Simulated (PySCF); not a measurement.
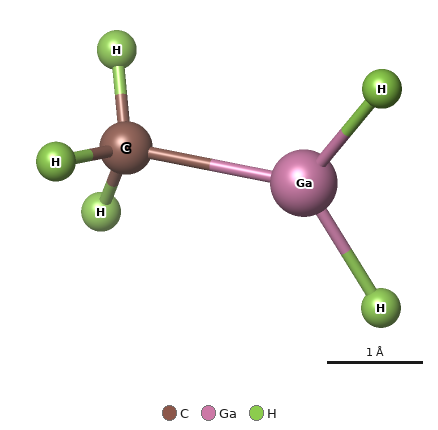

The structure (ball-and-stick view, seen at a tilt). Sticks mark near contacts. Bond lengths as drawn: C–Ga 2.02 Å, C–H 1.09 Å and Ga–H 1.58 Å.

**CH5Ga: excited-state calculation**

CH5Ga, SMILES [CH3][GaH2], computed with TDDFT WP04/pcseg-1, vertical, gas phase, core orbitals frozen in the response (PySCF 2.14.0).

The geometry comes from this level: GFN2-xTB. It belongs to a series of runs on one base structure; here: WP04/pcseg-1; 1 states.

## What the program printed
```
coarse grid: 24960 points
cycle   1  E = -1977.5250983655  dE = -6.799e-01  |g| = 4.634e-01  |ddm| = 2.392e+00
cycle   2  E = -1977.4657250219  dE =  5.937e-02  |g| = 6.307e-01  |ddm| = 1.048e+00
cycle   3  E = -1977.5854747139  dE = -1.197e-01  |g| = 4.073e-02  |ddm| = 6.623e-01
cycle   4  E = -1977.5862077804  dE = -7.331e-04  |g| = 8.049e-03  |ddm| = 7.432e-02
cycle   5  E = -1977.5862308535  dE = -2.307e-05  |g| = 1.821e-03  |ddm| = 1.555e-02
cycle   6  E = -1977.5862320363  dE = -1.183e-06  |g| = 1.270e-04  |ddm| = 3.591e-03
final grid: 51360 points
cycle   7  E = -1977.5862038317  dE = -1.137e-08  |g| = 1.091e-04  |ddm| = 6.927e-04
cycle   8  E = -1977.5862038324  dE = -7.085e-10  |g| = 1.027e-04  |ddm| = 2.812e-04
cycle   9  E = -1977.5862038354  dE = -2.937e-09  |g| = 2.271e-05  |ddm| = 1.263e-04
cycle  10  E = -1977.5862038355  dE = -1.596e-10  |g| = 1.375e-06  |ddm| = 2.694e-05
```

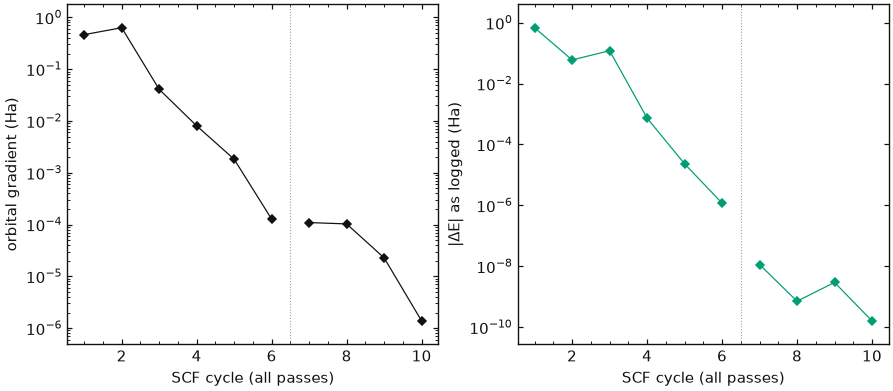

Convergence of the self-consistent field: orbital gradient and size of the energy change against the SCF cycle. The dotted line marks the change from a coarse to the final integration grid. The first 6 cycles use a coarse grid, the final grid takes over at cycle 7, and the field converges after 10 cycles in all.

```
converged SCF energy = -1977.5862038355

Static polarisability (au): isotropic 37.806, principal 27.665 37.974 47.779

Singlet excitations
state   eV       nm        f      main configurations
  1   5.4191    228.8   0.00034   H->L 0.99

Triplet excitations (Tamm-Dancoff, eV): 5.0698 5.1012
```

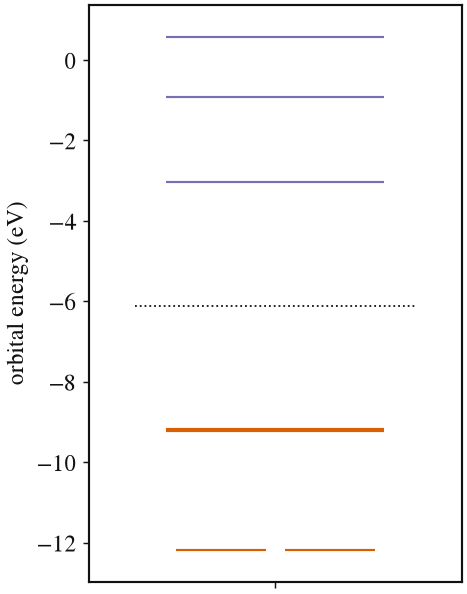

Orbital energies near the frontier; the dotted line parts filled from empty levels, and levels within 0.02 eV of each other stand side by side. Highest filled −9.18 eV, lowest empty −3.04 eV, 6.14 eV apart.

This output came from the following input.

## Input
```
{"job": {"kind": "uv", "xc": "WP04", "basis": "pcseg-1", "nstates": 1, "ntriplets": 2, "tda": false}, "charge": 0, "multiplicity": 1}
C     -0.946326    -0.048319     0.028753
Ga     1.068422     0.052965    -0.043568
H     -1.400276     0.579641    -0.744152
H     -1.327365     0.296683     0.994576
H     -1.289728    -1.077222    -0.118423
H      1.874203     1.398854    -0.229586
H      2.024404    -1.197698     0.085324
```

The first line tells a small driver script what to run in PySCF; the rest is the geometry in Å.

Command:
```bash
OMP_NUM_THREADS=1 python <driver script> task.json out
```

## Key numbers

| quantity | value |
| --- | --- |
| outcome | converged |
| total energy | −1977.586204 hartree |
| HOMO | −9.18 eV |
| LUMO | −3.04 eV |
| dipole moment | 0.83 D |
| mean polarisability | 37.81 a.u. |
| lowest singlet excitation | 5.42 eV |
| hardware | 1 CPU thread, shared host |
| wall time | 2.1 s |
| peak memory | 0.34 GiB |

Settings chosen away from the usual ones: WP04/pcseg-1; 1 states. Spin–orbit coupling is left out, which matters for the heavy atoms.

Hardware used: one thread of Arm Neoverse V1. The machine was shared with other jobs.
